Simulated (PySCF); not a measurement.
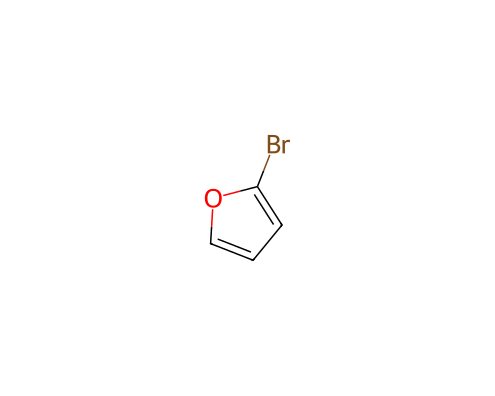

Computed geometry: GFN2-xTB optimisation. No frequency run is at hand to confirm it as a minimum. Method: PBE0/def2-SVPD, gas phase (PySCF 2.14.0). Excitations: vertical, linear response.

### Estimate the lowest vertical singlet excitation.

5.20 eV.

### Give the dipole moment at this level.

1.65 D.

### Estimate the HOMO energy (Kohn–Sham orbital).

−6.68 eV.

### Give the mean static polarisability at this level.

68.8 bohr³.

The geometry is semi-empirical. Around Br such bond lengths and angles can be off by a tenth of an ångström or more and by several degrees, and values that hang on the shape move with them.

Run time: the TDDFT PBE0/def2-SVPD run behind this (9 atoms in its input) took 28 s of wall time on one thread of Arm Neoverse N1, with a peak memory of 0.71 GiB. The host was shared, so the time is rough.
